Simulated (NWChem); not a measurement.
# GeNH$_{3}$: polarizability calculation

The run: polarizability calculation of GeNH$_{3}$, SMILES [NH2][GeH]. Method and program: G96LYP/x2c-SVPall, RKS, DKH2 (NWChem 7.3.0).

The geometry comes from this level: PBE0-D4/def2-TZVP.

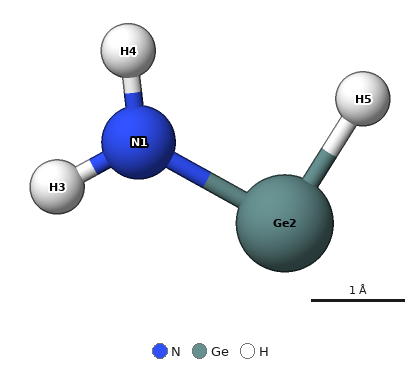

**Figure 1.** The input geometry (ball-and-stick view, seen on its broad side; atoms are numbered from 1 in the order of the input). Sticks mark near contacts. Bond lengths as drawn: Ge–H 1.60 Å, Ge–N 1.82 Å and H–N 1.01 Å.

### Input
```
start geh3n
title "GeH3N G96LYP"
memory 2200 mb

geometry autosym 0.1 nocenter noautoz
  N       -0.084100      -0.602200       0.097400
  Ge       0.988800       0.853400       0.259800
  H        0.180600      -1.502000       0.465300
  H       -0.985000      -0.620100      -0.352500
  H       -0.050300       1.797200      -0.511300
end

basis spherical
  * library x2c-SVPall
end

relativistic
  douglas-kroll dkh
end

dft
  xc gill96 lyp
  grid xfine
  convergence lshift 2
  maxiter 100
  mulliken
  noprint "final vectors analysis"
end

property
  response 1 0.0428
end

set lindep:tol 1e-07
task dft property
```

Hardware: 1 thread of INTEL XEON PLATINUM @ 2.10GHz (Emerald Rapids), 24 GiB of memory available, shared host.

Run as:
```bash
nwchem geh3n.nw > geh3n.out
```

### What the program printed
```
Northwest Computational Chemistry Package (NWChem) 7.3.0
             --------------------------------------------------------

           Job information
           ---------------

    nwchem branch   = 7.3.0
    use scalapack   = T
    input           = geh3n.nw
    prefix          = geh3n.
    data base       = ./geh3n.db
    status          = startup
    nproc           =        1

           Memory information
           ------------------

    heap     =     72089598 doubles =      550.0 Mbytes
    stack    =     72089595 doubles =      550.0 Mbytes
    global   =    144179200 doubles =     1100.0 Mbytes (distinct from heap & stack)
    total    =    288358393 doubles =     2200.0 Mbytes
    verify   = yes
    hardfail = no

           Directory information
           ---------------------

  0 permanent = .
  0 scratch   = .

                                NWChem Input Module
                                -------------------

                                   GeH3N G96LYP
                                   ------------

 Scaling coordinates for geometry "geometry" by  1.889725989
 (inverse scale =  0.529177249)

 CS  symmetry detected

                             Geometry "geometry" -> ""
                             -------------------------

 Output coordinates in angstroms (scale by  1.889725989 to convert to a.u.)

  No.       Tag          Charge          X              Y              Z
 ---- ---------------- ---------- -------------- -------------- --------------
    1 N                    7.0000    -0.00594167    -1.48429113     0.00000000
    2 Ge                  32.0000     0.02250759     0.33104635     0.00000000
    3 H                    1.0000     0.84116133    -2.02970197     0.00000000
    4 H                    1.0000    -0.83345667    -2.05837304     0.00000000
    5 H                    1.0000    -1.57603496     0.42975836     0.00000000

      Atomic Mass
      -----------

      N                 14.003070
      Ge                73.921900
      H                  1.007825

 Effective nuclear repulsion energy (a.u.)      98.8347687263

            Nuclear Dipole moment (a.u.)
            ----------------------------
        X                 Y               Z
 ---------------- ---------------- ----------------
    -1.6812494946    -6.5287598689     0.0000000000

      Symmetry information
      --------------------

 Group name             Cs
 Group number              2
 Group order               2
 No. of unique centers     5

      Symmetry unique atoms

     1    2    3    4    5

            XYZ format geometry
            -------------------
     5
 geometry
 N                    -0.00594167    -1.48429113     0.00000000
 Ge                    0.02250759     0.33104635     0.00000000
 H                     0.84116133    -2.02970197     0.00000000
 H                    -0.83345667    -2.05837304     0.00000000
 H                    -1.57603496     0.42975836     0.00000000

 ==============================================================================
                                internuclear distances
 ------------------------------------------------------------------------------
       center one      |      center two      | atomic units |  angstroms
 ------------------------------------------------------------------------------
    2 Ge               |   1 N                |     3.43091  |     1.81556
    3 H                |   1 N                |     1.90390  |     1.00750
    4 H                |   1 N                |     1.90324  |     1.00715
    5 H                |   2 Ge               |     3.02656  |     1.60159
 ------------------------------------------------------------------------------
                         number of included internuclear distances:          4
 ==============================================================================

 ==============================================================================
                                 internuclear angles
 ------------------------------------------------------------------------------
        center 1       |       center 2       |       center 3       |  degrees
 ------------------------------------------------------------------------------
    2 Ge               |   1 N                |   3 H                |   121.88
    2 Ge               |   1 N                |   4 H                |   125.65
    3 H                |   1 N                |   4 H                |   112.47
    1 N                |   2 Ge               |   5 H                |    92.64
 ------------------------------------------------------------------------------
                            number of included internuclear angles:          4
 ==============================================================================

 Summary of "ao basis" -> "" (spherical)
 ------------------------------------------------------------------------------
       Tag                 Description            Shells   Functions and Types
 ---------------- ------------------------------  ------  ---------------------
 *                         x2c-SVPall                 on all atoms

Douglas-Kroll integrals are switched on !

Integrals for the no-pair equation with external-field projection operators
will be computed (Douglas-Kroll-Hess).

                              NWChem Property Module
                              ----------------------

                                   GeH3N G96LYP

                                 NWChem DFT Module
                                 -----------------

                                   GeH3N G96LYP

                      Basis "ao basis" -> "ao basis" (spherical)
                      -----
  [basis functions not shown]

 Summary of "ao basis" -> "ao basis" (spherical)
 ------------------------------------------------------------------------------
       Tag                 Description            Shells   Functions and Types
 ---------------- ------------------------------  ------  ---------------------
 N                         x2c-SVPall                6       14   3s2p1d
 Ge                        x2c-SVPall               12       32   5s4p3d
 H                         x2c-SVPall                3        5   2s1p

 Summary of "ao basis" -> "ao basis" (spherical)
 ------------------------------------------------------------------------------
       Tag                 Description            Shells   Functions and Types
 ---------------- ------------------------------  ------  ---------------------
 N                         x2c-SVPall                6       14   3s2p1d
 Ge                        x2c-SVPall               12       32   5s4p3d
 H                         x2c-SVPall                3        5   2s1p

  Caching 1-el integrals

            General Information
            -------------------
          SCF calculation type: DFT
          Wavefunction type:  closed shell.
          No. of atoms     :     5
          No. of electrons :    42
           Alpha electrons :    21
            Beta electrons :    21
          Charge           :     0
          Spin multiplicity:     1
          Use of symmetry is: off; symmetry adaption is: off
          Maximum number of iterations: 100
          AO basis - number of functions:    61
                     number of shells:    27
          Convergence on energy requested:  1.00D-06
          Convergence on density requested:  1.00D-05
          Convergence on gradient requested:  5.00D-04

              XC Information
              --------------
                   Gill 1996   Exchange Functional  1.000
              Lee-Yang-Parr Correlation Functional  1.000

             Grid Information
             ----------------
          Grid used for XC integration:  xfine
          Radial quadrature: Mura-Knowles
          Angular quadrature: Lebedev.
          Tag              B.-S. Rad. Rad. Pts. Rad. Cut. Ang. Pts.
          ---              ---------- --------- --------- ---------
          N                   0.65      100           8.0      1454
          Ge                  1.25      160           9.0      1454
          H                   0.35      100          10.0      1202
          Grid pruning is: on
          Number of quadrature shells:   560
          Spatial weights used:  Erf1

          Convergence Information
          -----------------------
          Convergence aids based upon iterative change in
          total energy or number of iterations.
          Levelshifting, if invoked, occurs when the
          HOMO/LUMO gap drops below (HL_TOL):  1.00D-02
          DIIS, if invoked, will attempt to extrapolate
          using up to (NFOCK): 10 stored Fock matrices.

                    Damping( 0%)  Levelshifting(2.0)       DIIS
                  --------------- ------------------- ---------------
          dE  on:    start            ASAP                start
          dE off:    2 iters        100 iters           100 iters

      Screening Tolerance Information
      -------------------------------
          Density screening/tol_rho:  1.00D-10
          AO Gaussian exp screening on grid/accAOfunc:  14
          CD Gaussian exp screening on grid/accCDfunc:  20
          XC Gaussian exp screening on grid/accXCfunc:  20
          Schwarz screening/accCoul:  1.00D-08

 Setting tolerance for linear dependence to 1.00D-07

      Superposition of Atomic Density Guess
      -------------------------------------

 Sum of atomic energies:       -2122.21276451

      Non-variational initial energy
      ------------------------------

 Total energy =   -2152.830554
 1-e energy   =   -3192.138929
 2-e energy   =     940.473607
 HOMO         =      -0.247742
 LUMO         =      -0.048342

   Time after variat. SCF:      1.1

     ---------------------------------------------
      Total Density - Mulliken Population Analysis
     ---------------------------------------------

    Atom       Charge   Shell Charges
 -----------   ------   -------------------------------------------------------
    1 N    7     7.78   1.99  1.03  0.46  2.56  1.72  0.01
    2 Ge  32    31.49   2.00  2.00  2.00  1.26  0.60  6.00  5.98  0.80  0.78  8.13  1.81  0.14
    3 H    1     0.76   0.60  0.12  0.04
    4 H    1     0.77   0.60  0.12  0.04
    5 H    1     1.20   0.72  0.48  0.01
   Time prior to 1st pass:      1.1

 Grid_pts file          = ./geh3n.gridpts.0
 Record size in doubles =  12289        No. of grid_pts per rec  =   3070
 Max. records in memory =    293        Max. recs in file   = *********

 Grid integrated density:      42.000000778898
 Requested integration accuracy:   0.10E-07

           Memory utilization after 1st SCF pass:
           Heap Space remaining (MW):       34.93            34928078
          Stack Space remaining (MW):       72.09            72089100

   convergence    iter        energy       DeltaE   RMS-Dens  Diis-err    time
 ---------------- ----- ----------------- --------- --------- ---------  ------
 d= 0,ls=0.0,diis     1  -2155.0201981703 -2.25D+03  1.89D-02  4.10D-01     2.6
 Grid integrated density:      42.000000768823
 Requested integration accuracy:   0.10E-07
 d= 0,ls=0.0,diis     2  -2154.8290975643  1.91D-01  1.59D-02  1.70D+00     3.9
 Grid integrated density:      42.000000790414
 Requested integration accuracy:   0.10E-07
 d= 0,ls=0.0,diis     3  -2155.0386267355 -2.10D-01  4.22D-03  2.24D-01     5.3
 Grid integrated density:      42.000000777631
 Requested integration accuracy:   0.10E-07
 d= 0,ls=0.0,diis     4  -2155.0637534194 -2.51D-02  9.35D-04  7.21D-03     6.7
 d= 0,ls=0.0,diis     5  -2155.0641262883 -3.73D-04  2.97D-04  3.17D-04     8.0
  Resetting Diis
 d= 0,ls=0.0,diis     6  -2155.0641536912 -2.74D-05  1.06D-04  2.35D-05     9.4
 d= 0,ls=0.0,diis     7  -2155.0641582293 -4.54D-06  4.68D-05  1.21D-06    11.1
 d= 0,ls=0.0,diis     8  -2155.0641572702  9.59D-07  3.05D-05  8.33D-06    12.8
 d= 0,ls=0.0,diis     9  -2155.0641583994 -1.13D-06  7.55D-06  1.46D-07    14.4
 d= 0,ls=0.0,diis    10  -2155.0641584238 -2.44D-08  7.65D-07  3.13D-09    15.9

         Total DFT energy =    -2155.064158423777
      One electron energy =    -3195.016606076367
           Coulomb energy =     1029.583038158623
    Exchange-Corr. energy =      -88.465359232340
 Nuclear repulsion energy =       98.834768726307

 Numeric. integr. density =       42.000000343864

     Total iterative time =     14.7s

     ---------------------------------------------
      Total Density - Mulliken Population Analysis
     ---------------------------------------------

    Atom       Charge   Shell Charges
 -----------   ------   -------------------------------------------------------
    1 N    7     7.29   1.99  1.00  0.43  2.45  1.41  0.01
    2 Ge  32    31.80   2.00  2.00  1.99  1.43  0.45  6.00  5.97  1.03  0.84  8.03  1.86  0.21
    3 H    1     0.88   0.72  0.12  0.04
    4 H    1     0.87   0.72  0.11  0.04
    5 H    1     1.16   0.72  0.42  0.01

     -------------------------------------------
      Total Density - Lowdin Population Analysis
     -------------------------------------------

    Atom       Charge   Shell Charges
 -----------   ------   -------------------------------------------------------
    1 N    7     7.11   1.97  0.72  0.43  2.23  1.74  0.03
    2 Ge  32    31.89   2.00  2.00  1.96  1.05  0.61  5.99  5.80  1.18  1.09  7.74  2.08  0.39
    3 H    1     0.94   0.60  0.21  0.12
    4 H    1     0.94   0.60  0.21  0.12
    5 H    1     1.12   0.64  0.46  0.03

 center of mass
 --------------
 x =   0.00000000 y =  -0.00000000 z =   0.00000000

 moments of inertia (a.u.)
 ------------------
         169.839065025949           0.000000000000           0.000000000000
           0.000000000000          14.121558911493           0.000000000000
           0.000000000000           0.000000000000         183.960623937443

     Multipole analysis of the density
     ---------------------------------

     L   x y z        total         alpha         beta         nuclear
     -   - - -        -----         -----         ----         -------
     0   0 0 0     -0.000000    -21.000000    -21.000000     42.000000

     1   1 0 0      0.089663      0.885456      0.885456     -1.681249
     1   0 1 0     -0.746484      2.891138      2.891138     -6.528760
     1   0 0 1     -0.000000     -0.000000     -0.000000      0.000000

     2   2 0 0    -18.906212    -16.421228    -16.421228     13.936245
     2   1 1 0     -0.403649      0.456837      0.456837     -1.317324
     2   1 0 1     -0.000000     -0.000000     -0.000000      0.000000
     2   0 2 0    -15.361337    -56.729339    -56.729339     98.097340
     2   0 1 1     -0.000000     -0.000000     -0.000000      0.000000
     2   0 0 2    -17.732612     -8.866306     -8.866306      0.000000

 *** CALLING NEW AORESP DRIVER FOR CLOSED AND OPEN SHELLS ***
 Entering AOResponse driver routine

          ****************
          *** RESPONSE ***
          ****************

          -----------------------------------------------
          Solving response equations for perturbing field
          -----------------------------------------------

 number of frequencies:     1
 frequency in a.u.:  0.4280000E-01
 Perturbing field: electric
 Using El. Dipole Length Gauge

 Setting up CPKS with frequency omega =      0.04280000 a.u.

                            NWChem Dynamic CPHF Module
                            --------------------------

    scftype = RHF
    nclosed =   21
      nopen =    0
  variables =     1680
  num. vecs =        3
  tolerance =   1.0D-04
  max. iter =   50

 SCF residual:    2.0758922208143208E-005

Iterative solution of linear equations
  No. of variables     1680
  No. of equations        3
  Maximum subspace       30
       Convergence  1.0D-04
        Start time     17.8

 ga_lkain filestub:cphf_sol
 ga_lkain filesoln:./geh3n.cphf_sol

   iter   nsub   residual    time
   ----  ------  --------  ---------
     1      3    1.15D+01      20.7
     2      6    4.68D+00      23.6
     3      9    6.27D-01      26.3
     4     12    1.21D-01      29.1
     5     15    2.66D-02      31.7
     6     18    1.72D-03      34.4
     7     21    1.42D-04      37.1
     8     24    2.00D-05      40.3

 Electric Dipole Response Matrix (nonzero elements):

              1        2        3
    1   41.1465  -1.7240  -0.0000
    2   -1.7240  43.9797  -0.0000
    3   -0.0000  -0.0000  25.3520

 ------------------------------------------
 average:        36.82605 + I       0.00000

 DFT Linear Response polarizability / au
 Frequency  =       0.0428000 / au
 Wavelength =    1064.5643224 / nm
              X              Y              Z
 -----------------------------------------------
 X      41.1464869     -1.7239786     -0.0000002
 Y      -1.7239654     43.9797031     -0.0000006
 Z      -0.0000002     -0.0000006     25.3519676
 -----------------------------------------------
 Eigenvalues =      40.3317544     44.7944356     25.3519676
 Isotropic   =      36.8260525
 Anisotropic =      17.6397151
 -----------------------------------------------

 Magnetic Dipole Response Matrix (nonzero elements):
 Optical rotation tensor Beta

              1        2        3
    1   -0.0000   0.0000 -12.7208
    2   -0.0000   0.0000   9.4860
    3   19.6794 -28.4701   0.0000

 ------------------------------------------
 average:         0.00000 + I       0.00000

 Exiting AOResponse driver routine

 Task  times  cpu:       40.3s     wall:       40.3s
 Total times  cpu:       40.4s     wall:       40.4s
```

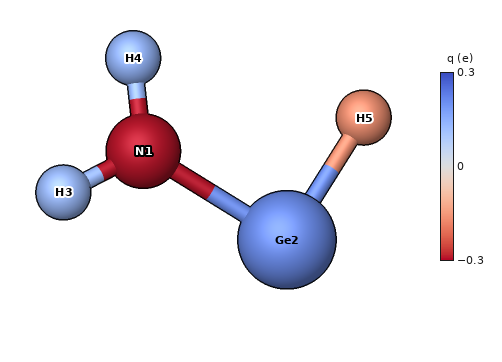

**Figure 2.** Mulliken charges, as the colour of each atom (ball-and-stick view, seen at a tilt; atoms are numbered from 1 in the order of the input). By element: N −0.29, Ge +0.20 and H −0.16 to +0.13 e.

### Results in brief

```tsv
quantity	value
outcome	converged
total energy	−2155.064158 hartree
basis functions	61
dipole moment	1.91 D
wall time	41 s
peak memory	0.13 GiB
```

### Notes

Settings chosen away from the usual ones: lindep set to 1e-07; symtol set to 0.1; level_shift set to 2.0.
